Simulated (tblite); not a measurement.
```xyz
11
charge 0, multiplicity 1
O     2.4268   -0.6703   -0.0592
B     1.1343   -0.3450    0.0855
O     0.6815    0.7588    0.7867
C    -0.7286    0.7816    0.7243
C    -1.1141   -0.4624   -0.1157
O     0.1114   -1.0783   -0.4525
H     3.0298   -0.0650    0.3709
H    -1.0470    1.7159    0.2524
H    -1.1287    0.7348    1.7415
H    -1.6381   -0.1943   -1.0378
H    -1.7218   -1.1732    0.4519
```

Describe the molecule in this file.

It has 11 atoms: 2 carbon, 5 hydrogen, 1 boron and 3 oxygen (C₂H₅BO₃). As SMILES it reads `OB1OCCO1`. Independent rings (smallest set): 1 of 5 members. The point group is Cs. Coordination: 3 O bent; 1 B trigonal planar; 2 C tetrahedral.

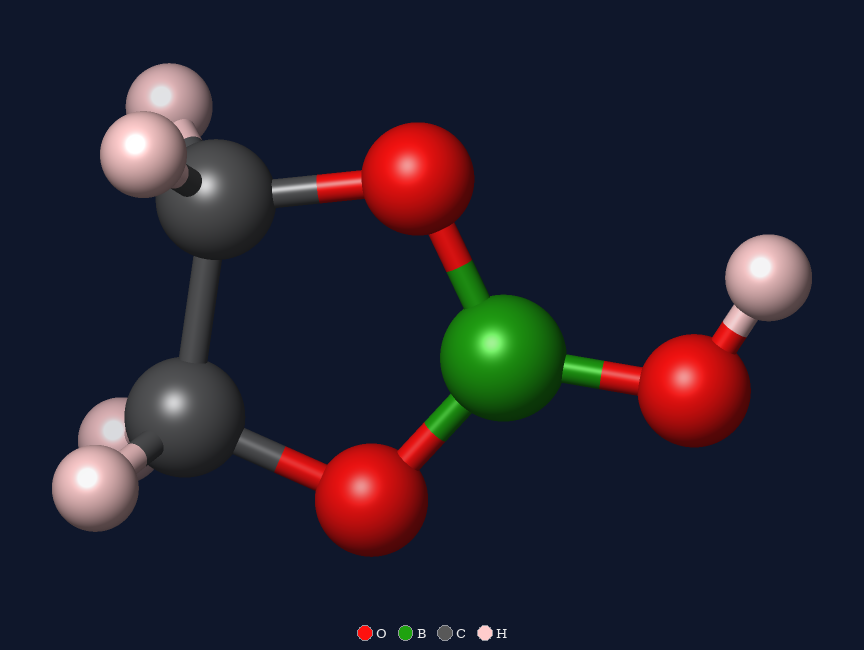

(Drawn from a calculation with tblite.)

Run time: the GFN2-xTB harmonic vibrations run behind this (11 atoms in its input) took 0.19 s of wall time on one thread of Arm Neoverse V1, with a peak memory of 0.18 GiB. The host was shared, so the time is rough.
